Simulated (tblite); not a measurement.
**Property calculation of SiNH$_{4}$O**

- system: SiNH$_{4}$O, multiplicity 2, SMILES [O]N[SiH3]
- method: GFN2-xTB, R-SCC, ALPB solvent dmf (tblite 0.8.0)

The geometry comes from this level: GFN2-xTB.

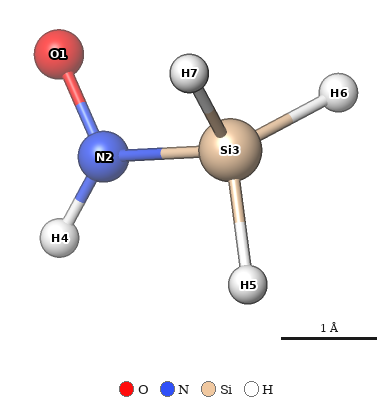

*The input geometry (ball-and-stick view, seen at a tilt; atoms are numbered from 1 in the order of the input).*

Bond lengths as drawn: H–N 1.02 Å, H–Si 1.46 Å, N–O 1.28 Å and N–Si 1.76 Å.

Input file (run.py)
```python
# GFN2-xTB single point with population analysis
import json
import numpy as np
from tblite.interface import Calculator
from rdkit import Chem

mol = Chem.MolFromMolFile("molecule.sdf", removeHs=False, sanitize=False)
symbols = [a.GetSymbol() for a in mol.GetAtoms()]
numbers = np.array([a.GetAtomicNum() for a in mol.GetAtoms()])
positions = mol.GetConformer().GetPositions() / 0.529177210903

calc = Calculator("GFN2-xTB", numbers, positions, charge=0, uhf=1)
calc.add("alpb-solvation", "dmf")
calc.add("bond-orders")
calc.add("molecular-multipoles")
sp = calc.singlepoint()

thr = 0.1
print(f"total energy: {sp.get('energy') * 627.5095:.8f} kcal/mol")
eps = np.atleast_2d(sp.get("orbital-energies")) * 27.211386
occ = np.atleast_2d(sp.get("orbital-occupations"))
filled = occ.sum(axis=0) if eps.shape[0] == 1 else occ[0]
homo = np.nonzero(filled > 0.5)[0].max()
print("  MO   occupation   energy/eV")
for i in range(max(0, homo - 4), min(eps.shape[1], homo + 5)):
    print(f"{i + 1:4d} {filled[i]:10.4f} {eps[0, i]:12.4f}")
mu = sp.get("dipole") * 2.541746
print(f"|mu|: {np.linalg.norm(mu):.4f} D, components " + " ".join(f"{c:.4f}" for c in mu))
q = sp.get("charges")
print("atom     charge    atomic energy/Eh")
for i, (s, e) in enumerate(zip(symbols, sp.get("energies"))):
    print(f"{s:<2}{i + 1:<3} {q[i]:9.4f} {e:14.6f}")
bo = sp.get("bond-orders")
bo = bo[..., 0] if bo.ndim == 3 else bo
print("Wiberg-Mayer bond orders above {}:".format(thr))
for i in range(len(symbols)):
    for k in range(i):
        if bo[i, k] > thr:
            print(f"  {symbols[k]}{k + 1}-{symbols[i]}{i + 1}  {bo[i, k]:.3f}")
print("traceless quadrupole (xx xy yy xz yz zz, e bohr^2):", np.round(sp.get("quadrupole"), 4))
out = {k: np.asarray(sp.get(k)).tolist() for k in ("energy", "gradient", "charges", "dipole", "orbital-energies", "orbital-occupations", "bond-orders", "energies", "quadrupole")}
out.update(symbols=symbols, positions=(positions * 0.529177210903).tolist())
json.dump(out, open("results.json", "w"))
```

File molecule.sdf
```

     RDKit          3D

  7  6  0  0  0  0  0  0  0  0999 V2000
   -0.3196   -1.6814    0.9640 O   0  0  0  0  0  1  0  0  0  0  0  0
   -0.4662   -0.8785   -0.0256 N   0  0  0  0  0  0  0  0  0  0  0  0
    0.3350    0.6844   -0.0305 Si  0  0  0  0  0  4  0  0  0  0  0  0
   -1.0703   -1.2321   -0.7708 H   0  0  0  0  0  0  0  0  0  0  0  0
   -0.1015    1.2300   -1.3144 H   0  0  0  0  0  0  0  0  0  0  0  0
   -0.1500    1.4336    1.1251 H   0  0  0  0  0  0  0  0  0  0  0  0
    1.7726    0.4441    0.0524 H   0  0  0  0  0  0  0  0  0  0  0  0
  2  1  1  0
  3  2  1  0
  4  2  1  0
  5  3  1  0
  6  3  1  0
  7  3  1  0
M  RAD  1   1   2
M  END
$$$$
```

Machine: 1 thread of AMD EPYC (Zen 5), 192 GiB of memory available, shared host.

Launch command:
```bash
python run.py
```

The program's output
```
------------------------------------------------------------
  cycle        total energy    energy error   density error
------------------------------------------------------------
      1     -10.48773727870  -1.0551884E+01   3.0416239E-01
      2     -10.67456365684  -1.8682638E-01   1.3248896E-01
      3     -10.67689199755  -2.3283407E-03   8.8140313E-02
      4     -10.67734962414  -4.5762660E-04   2.3391877E-02
      5     -10.67807414431  -7.2452016E-04   1.3353331E-02
      6     -10.67812018025  -4.6035948E-05   2.9402668E-03
      7     -10.67812087168  -6.9142503E-07   1.4175402E-03
      8     -10.67812247051  -1.5988347E-06   4.1233668E-04
      9     -10.67812251002  -3.9504416E-08   2.1430765E-04
     10     -10.67812256090  -5.0882441E-08   2.4330315E-05
     11     -10.67812256125  -3.5059067E-10   9.2326769E-06
------------------------------------------------------------

 total:                                   0.002 sec
total energy: -6700.62334935 kcal/mol
  MO   occupation   energy/eV
   6     2.0000     -14.0366
   7     2.0000     -12.2104
   8     2.0000     -12.1802
   9     2.0000     -11.0323
  10     1.0000      -9.6517
  11     0.0000      -5.7679
  12     0.0000      -5.2448
  13     0.0000      -5.1873
  14     0.0000      -2.5764
|mu|: 3.8658 D, components -0.0935 2.7765 -2.6882
atom     charge    atomic energy/Eh
O 1     -0.4303      -4.116104
N 2     -0.0657      -2.924632
Si3      0.4788      -1.719832
H 4      0.1923      -0.441320
H 5     -0.0726      -0.496480
H 6     -0.0513      -0.489873
H 7     -0.0512      -0.489882
Wiberg-Mayer bond orders above 0.1:
  N2-Si3  0.896
  N2-H4  0.893
  N2-H5  0.117
traceless quadrupole (xx xy yy xz yz zz, e bohr^2): [ 3.4522  1.0462 -3.1032  3.8295 12.8249 -0.349 ]
```

Summary

```tsv
quantity	value
outcome	converged
total energy	−10.678123 hartree
basis functions	21
largest force	0.356 eV/Å
dipole moment	3.87 D
peak memory	0.068 GiB
```

Also noted for this run: no spin polarisation.

Time and hardware: the tblite run behind this (7 atoms in its input) took 0.16 s on one thread of AMD EPYC 9R45 (Zen 5). The machine was shared, so the time is rough.
